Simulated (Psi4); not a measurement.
**AlHBrF: excited-state calculation**

AlHBrF, SMILES [F][AlH][Br], computed with TDDFT (PBE0)/aug-cc-pVDZ, RKS (Psi4 1.11).

The geometry comes from this level: PBE0-D4/def2-TZVP.

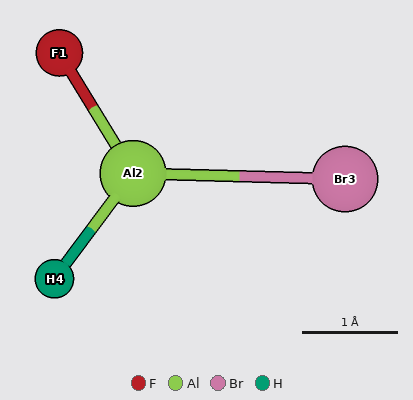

Fig. 1: The input geometry (ball-and-stick view, seen at a tilt; atoms are numbered from 1 in the order of the input). Sticks mark near contacts. Bond lengths as drawn: Al–Br 2.24 Å, Al–F 1.64 Å and Al–H 1.56 Å.

Input (job.inp)
```python
memory 1.6 GB

molecule m {
  0 1
  F      0.779100    -0.805100     1.280100
  Al     0.132300     0.076200     0.056400
  Br    -1.566600    -0.822700    -1.088000
  H      0.710500     1.491300    -0.268800
  symmetry c1
}

set basis aug-cc-pVDZ
set puream true
set scf_type cd
set dft_radial_points 99
set dft_spherical_points 590
set cholesky_tolerance 1e-05
set save_jk true

from psi4.driver.procrouting.response.scf_response import tdscf_excitations
energy_value, wavefunction = energy("pbe0", return_wfn=True)
states = tdscf_excitations(wavefunction, states=4, tda=False)
print_variables()
```

Hardware: 1 thread of INTEL XEON PLATINUM @ 2.30GHz (Emerald Rapids), 24 GiB of memory available, shared host.

Launched with:
```bash
psi4 -n 1 job.inp job.out
```

Output
```
Psi4 1.11 release

   => Loading Basis Set <=

    Name: AUG-CC-PVDZ
    Role: ORBITAL
    Keyword: BASIS

         ---------------------------------------------------------
                                   SCF
                              RKS Reference
                        1 Threads,   1525 MiB Core
         ---------------------------------------------------------

  ==> Geometry <==

    Molecular point group: c1
    Full point group: C1

    Geometry (in Angstrom), charge = 0, multiplicity = 1:

       Center              X                  Y                   Z               Mass
    ------------   -----------------  -----------------  -----------------  -----------------
         F            1.609449688823    -0.196211587208     1.758968283147    18.998403162730
         AL           0.962649688823     0.685088412792     0.535268283147    26.981538530000
         BR          -0.736250311177    -0.213811587208    -0.609131716853    78.918337600000
         H            1.540849688823     2.100188412792     0.210068283147     1.007825032230

  Running in c1 symmetry.

  Rotational constants: A =      0.82627  B =      0.07795  C =      0.07123 [cm^-1]
  Rotational constants: A =  24770.90332  B =   2336.78690  C =   2135.34691 [MHz]
  Nuclear repulsion =  207.028600844508134

  Charge       = 0
  Multiplicity = 1
  Electrons    = 58
  Nalpha       = 29
  Nbeta        = 29

  ==> Algorithm <==

  SCF Algorithm Type is CD.
  DIIS enabled.
  MOM disabled.
  Fractional occupation disabled.
  Guess Type is SAD.
  Energy threshold   = 1.00e-06
  Density threshold  = 1.00e-06
  Integral threshold = 1.00e-12

  ==> Primary Basis <==

  Basis Set: AUG-CC-PVDZ
    Blend: AUG-CC-PVDZ
    Number of shells: 39
    Number of basis functions: 95
    Number of Cartesian functions: 102
    Spherical Harmonics?: true
    Max angular momentum: 2

  ==> DFT Potential <==

   => LibXC <=

    Version 7.1.2

   => Composite Functional: PBE0 <=

    PBE0 Hyb-GGA Exchange-Correlation Functional

    Deriv               =              1
    GGA                 =           TRUE
    Meta                =          FALSE

    Exchange Hybrid     =           TRUE
    MP2 Hybrid          =          FALSE

   => Exchange Functionals <=

    0.7500   Perdew, Burke & Ernzerhof

   => Exact (HF) Exchange <=

    0.2500               HF

   => Correlation Functionals <=

    1.0000   Perdew, Burke & Ernzerhof

   => LibXC Density Thresholds  <==

    XC_HYB_GGA_XC_PBEH:  1.00E-15

   => Molecular Quadrature <=

    Radial Scheme          =       TREUTLER
    Pruning Scheme         =           NONE
    Nuclear Scheme         =       TREUTLER

    Blocking Scheme        =         OCTREE
    BS radius alpha        =              1
    Pruning alpha          =              1
    Radial Points          =             99
    Spherical Points       =            590
    Total Points           =         228378
    Total Blocks           =           1786
    Max Points             =            255
    Max Functions          =             95
    Weights Tolerance      =       1.00E-15

  ==> Integral Setup <==

  ==> CDJK: Cholesky-decomposed J/K Matrices <==

    J tasked:                     Yes
    K tasked:                     Yes
    wK tasked:                     No
    Integrals threads:              1
    Memory [MiB]:                 590
    Algorithm:                   Core
    Integral Cache:              NONE
    Schwarz Cutoff:             1E-12
    Cholesky tolerance:      1.00E-05
    No. Cholesky vectors:         524

  Cached 100.0% of DFT collocation blocks in 0.540 [GiB].

  Minimum eigenvalue in the overlap matrix is 1.6644896304E-03.
  Reciprocal condition number of the overlap matrix is 2.8525176131E-04.
    Using symmetric orthogonalization.

  ==> Pre-Iterations <==

  SCF Guess: Superposition of Atomic Densities via on-the-fly atomic UHF (no occupation information).

   -------------------------
    Irrep   Nso     Nmo
   -------------------------
     A         95      95
   -------------------------
    Total      95      95
   -------------------------

  ==> Iterations <==

                        Total Energy        Delta E     RMS |[F,P]|

   @RKS iter SAD: -2914.72876518611520   -2.91473e+03   0.00000e+00
   @RKS iter   1: -2916.41226631449354   -1.68350e+00   8.50244e-03 ADIIS/DIIS
   @RKS iter   2: -2916.32373327839332    8.85330e-02   9.91874e-03 ADIIS/DIIS
   @RKS iter   3: -2916.62406458345777   -3.00331e-01   2.17214e-03 ADIIS/DIIS
   @RKS iter   4: -2916.63829963108947   -1.42350e-02   3.00566e-04 ADIIS/DIIS
   @RKS iter   5: -2916.63871050487023   -4.10874e-04   9.69034e-05 DIIS
   @RKS iter   6: -2916.63877055455987   -6.00497e-05   2.11937e-05 DIIS
   @RKS iter   7: -2916.63877317665447   -2.62209e-06   2.47478e-06 DIIS
   @RKS iter   8: -2916.63877320202619   -2.53717e-08   2.98785e-07 DIIS
  Energy and wave function converged.

  ==> Post-Iterations <==

   Electrons on quadrature grid:
      Ntotal   =   58.0000017244 ; deviation = 1.724e-06

    Orbital Energies [Eh]
    ---------------------

    Doubly Occupied:

       1A   -483.293824     2A    -62.697539     3A    -56.470585
       4A    -56.469414     5A    -56.469079     6A    -56.240453
       7A    -24.771730     8A     -8.803547     9A     -6.610459
      10A     -6.605220    11A     -6.604055    12A     -4.251531
      13A     -2.784925    14A     -2.780733    15A     -2.778032
      16A     -2.692868    17A     -2.691436    18A     -2.690498
      19A     -2.686258    20A     -2.686219    21A     -1.196890
      22A     -0.803540    23A     -0.501692    24A     -0.441921
      25A     -0.440074    26A     -0.420098    27A     -0.359403
      28A     -0.336373    29A     -0.327465

    Virtual:

      30A     -0.052234    31A     -0.032712    32A      0.005676
      33A      0.013154    34A      0.027378    35A      0.030646
      36A      0.052939    37A      0.064542    38A      0.076648
      39A      0.084730    40A      0.088837    41A      0.092749
      42A      0.106383    43A      0.118448    44A      0.123029
      45A      0.151447    46A      0.179795    47A      0.208801
      48A      0.228037    49A      0.240786    50A      0.247714
      51A      0.263862    52A      0.281912    53A      0.287602
      54A      0.288349    55A      0.309387    56A      0.319747
      57A      0.336735    58A      0.340817    59A      0.355322
      60A      0.437611    61A      0.449736    62A      0.450340
      63A      0.479016    64A      0.501988    65A      0.540532
      66A      0.579617    67A      0.695718    68A      0.703790
      69A      0.725098    70A      0.767140    71A      0.839840
      72A      0.953307    73A      1.018827    74A      1.025863
      75A      1.058595    76A      1.061458    77A      1.069599
      78A      1.101456    79A      1.195790    80A      1.260484
      81A      1.304630    82A      1.312325    83A      1.390771
      84A      1.506481    85A      1.554264    86A      1.642967
      87A      1.764398    88A      1.875045    89A      1.895412
      90A      2.594064    91A      4.466394    92A      4.491207
      93A      4.553469    94A      4.615618    95A      4.624304

    Final Occupation by Irrep:
              A
    DOCC [    29 ]
    NA   [    29 ]
    NB   [    29 ]

  @RKS Final Energy: -2916.63877320202619

   => Energetics <=

    Nuclear Repulsion Energy =            207.0286008445081336
    One-Electron Energy =               -4471.8594802284087564
    Two-Electron Energy =                1439.0116582365621980
    DFT Exchange-Correlation Energy =     -90.8195520546883728
    Empirical Dispersion Energy =           0.0000000000000000
    VV10 Nonlocal Energy =                  0.0000000000000000
    Total Energy =                      -2916.6387732020266412

Computation Completed

Properties will be evaluated at   0.000000,   0.000000,   0.000000 [a0]

Properties computed using the SCF density matrix

 Multipole Moments:

 ------------------------------------------------------------------------------------
     Multipole            Electronic (a.u.)      Nuclear  (a.u.)        Total (a.u.)
 ------------------------------------------------------------------------------------

 L = 1.  Multiply by 2.5417464519 to convert [e a0] to [Debye]
 Dipole X            :         -5.1688759            5.2375308            0.0686549
 Dipole Y            :         -2.8760128            3.3203016            0.4442888
 Dipole Z            :         -3.3904247            3.1740982           -0.2163265
 Magnitude           :                                                    0.4989020

 ------------------------------------------------------------------------------------

	total time  =         22 seconds =       0.37 minutes

******************************************************************************************
**********                               WARNING                                **********
**********       The names of excited state variables changed between 1.5       **********
**********     and 1.6. For a quick solution, remove the symmetry specifier     **********
**********   from the variable name. For full details, see 'Notes on Psivars'   **********
**********                        in the documentation.                         **********
******************************************************************************************

         ---------------------------------------------------------
                         TDSCF excitation energies
         ---------------------------------------------------------

  ==> Options <==

     Residual threshold  : 1.0000e-04
     Initial guess       : denominators
     Reference           : RHF
     Solver type         : RPA (Hamiltonian)

  ==> Requested Excitations <==

      4 singlet states with A symmetry

  ==> Seeking the lowest 4 singlet states with A symmetry

                        Generalized Hamiltonian Solver

  ==> Options <==

    Max number of iterations        = 60
    Eigenvector tolerance           = 1.0000e-04
    Max number of expansion vectors = 800

  => Iterations <=
                              Max[D[value]]     Max[|R|]   # vectors
  HamiltonianSolver iter   1:   2.55697e-01  1.46761e-01     16
  HamiltonianSolver iter   2:   4.91606e-03  4.99592e-02     24
  HamiltonianSolver iter   3:   3.64257e-04  1.43150e-02     32
  HamiltonianSolver iter   4:   4.33877e-05  4.45501e-03     40
  HamiltonianSolver iter   5:   3.36187e-06  1.61142e-03     48
  HamiltonianSolver iter   6:   2.46155e-07  6.64098e-04     56
  HamiltonianSolver iter   7:   3.33277e-08  2.27668e-04     62
  HamiltonianSolver iter   8:   3.71490e-09  8.18588e-05     66      Converged

******************************************************************************************
**********                               WARNING                                **********
**********  Length-gauge rotatory strengths are **NOT** gauge-origin invariant  **********
******************************************************************************************

                                    Excitation Energy         Total Energy        Oscillator Strength             Rotatory Strength
     #   Sym: GS->ES (Trans)        au              eV              au          au (length)    au (velocity)    au (length)    au (velocity)
    ---- -------------------- --------------- --------------- --------------- --------------- --------------- --------------- ---------------
     1        A->A (1 A)       0.22478         6.11665        -2916.41399      0.0026          0.0024          0.0000          0.0000
     2        A->A (1 A)       0.24391         6.63711        -2916.39486      0.0371          0.0380          0.0000          0.0000
     3        A->A (1 A)       0.24854         6.76315        -2916.39023      0.0450          0.0455         -0.0002         -0.0002
     4        A->A (1 A)       0.25242         6.86861        -2916.38636      0.0066          0.0066          0.0003          0.0003

Contributing excitations and de-excitations
Only contributions with abs(coeff) > 1.00e-01 will be printed:

Excited State    1 (1 A):   0.22478 au   202.70 nm f = 0.0026
  Sums of squares: Xssq =  1.000201e+00; Yssq =  2.011642e-04; Xssq - Yssq =  1.000000e+00
     29a  ->  30a     0.995003 (99.003%)

Excited State    2 (1 A):   0.24391 au   186.80 nm f = 0.0371
  Sums of squares: Xssq =  1.001729e+00; Yssq =  1.729404e-03; Xssq - Yssq =  1.000000e+00
     27a  ->  31a     0.178178 ( 3.175%)
     28a  ->  30a     0.927190 (85.968%)
     29a  ->  31a    -0.281854 ( 7.944%)

Excited State    3 (1 A):   0.24854 au   183.32 nm f = 0.0450
  Sums of squares: Xssq =  1.000934e+00; Yssq =  9.343531e-04; Xssq - Yssq =  1.000000e+00
     28a  ->  30a     0.280611 ( 7.874%)
     29a  ->  31a     0.943420 (89.004%)
     29a  ->  32a    -0.102337 ( 1.047%)

Excited State    4 (1 A):   0.25242 au   180.51 nm f = 0.0066
  Sums of squares: Xssq =  1.000221e+00; Yssq =  2.206310e-04; Xssq - Yssq =  1.000000e+00
     27a  ->  30a     0.692966 (48.020%)
     28a  ->  31a    -0.710319 (50.455%)

******************************************************************************************
**********                               WARNING                                **********
**********       The names of excited state variables changed between 1.5       **********
**********     and 1.6. For a quick solution, remove the symmetry specifier     **********
**********   from the variable name. For full details, see 'Notes on Psivars'   **********
**********                        in the documentation.                         **********
******************************************************************************************

  Variable Map:
  ----------------------------------------------------------------------------
  "CURRENT ENERGY"              =>   -2916.638773202026
  "CURRENT REFERENCE ENERGY"    =>   -2916.638773202026
  "DD SOLVATION ENERGY"         =>       0.000000000000
  "DFT FUNCTIONAL TOTAL ENERGY" =>   -2916.638773202027
  "DFT TOTAL ENERGY"            =>   -2916.638773202027
  "DFT VV10 ENERGY"             =>       0.000000000000
  "DFT XC ENERGY"               =>     -90.819552054688
  "GRID ELECTRONS ALPHA"        =>      29.000000862193
  "GRID ELECTRONS BETA"         =>      29.000000862193
  "GRID ELECTRONS TOTAL"        =>      58.000001724386
  "NUCLEAR REPULSION ENERGY"    =>     207.028600844508
  "ONE-ELECTRON ENERGY"         =>   -4471.859480228409
  "PCM POLARIZATION ENERGY"     =>       0.000000000000
  "PE ENERGY"                   =>       0.000000000000
  "SCF ITERATION ENERGY"        =>   -2916.638773202026
  "SCF ITERATIONS"              =>       8.000000000000
  "SCF TOTAL ENERGY"            =>   -2916.638773202026
  "TWO-ELECTRON ENERGY"         =>    1439.011658236562
  "XC GRID RADIAL POINTS"       =>      99.000000000000
  "XC GRID SPHERICAL POINTS"    =>     590.000000000000
  "XC GRID TOTAL POINTS"        =>  228378.000000000000

  Array Variable Map:
  ----------------------------------------------------------------------------
  "CURRENT DIPOLE"              =>       0.068654911608 ... -0.216326530211 1 by 3
  "SCF DIPOLE"                  =>       0.068654911608 ... -0.216326530211 1 by 3
  "SCF TOTAL ENERGIES"          =>   -2914.728765186115 ... -2916.638773202026 1 by 9

    Psi4 run time: 0:00:43.05
```

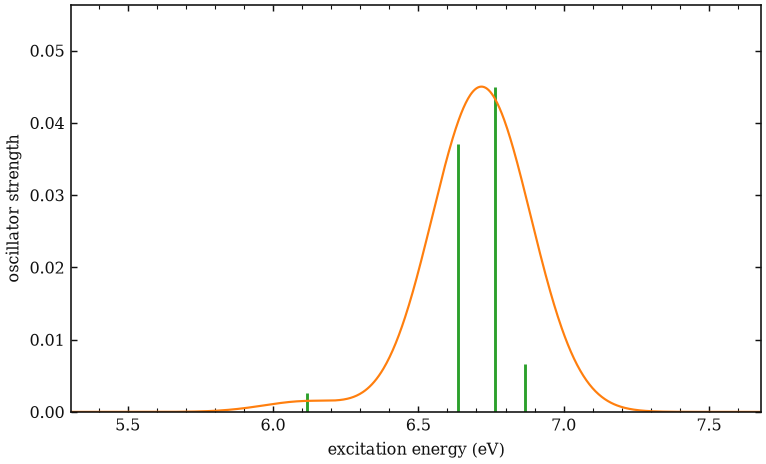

Fig. 2: Computed excitations as sticks (degenerate states added up, dark ones marked on the axis), with a Gaussian envelope of 0.35 eV full width at half maximum, scaled to the tallest. Of the 4 states the lowest lies at 6.12 eV (f = 0.003); the strongest line is at 6.76 eV, or 183 nm (f = 0.045).

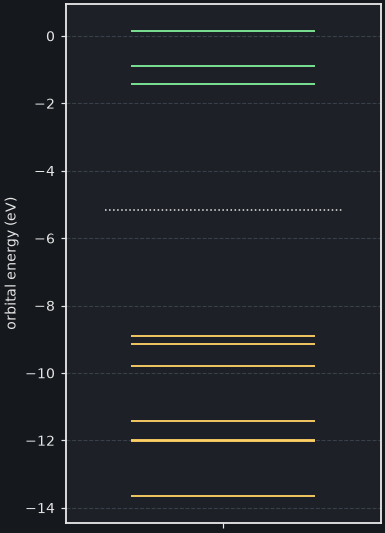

Fig. 3: Orbital energies near the frontier; the dotted line parts filled from empty levels, and levels within 0.02 eV of each other stand side by side. Highest filled −8.91 eV, lowest empty −1.42 eV, 7.49 eV apart.

Key numbers

- outcome: converged
- total energy: −2916.638773 hartree
- basis functions: 95
- HOMO: −8.91 eV
- LUMO: −1.42 eV
- dipole moment: 1.27 D
- lowest excitation: 6.12 eV
- wall time: 44 s
- peak memory: 1.1 GiB
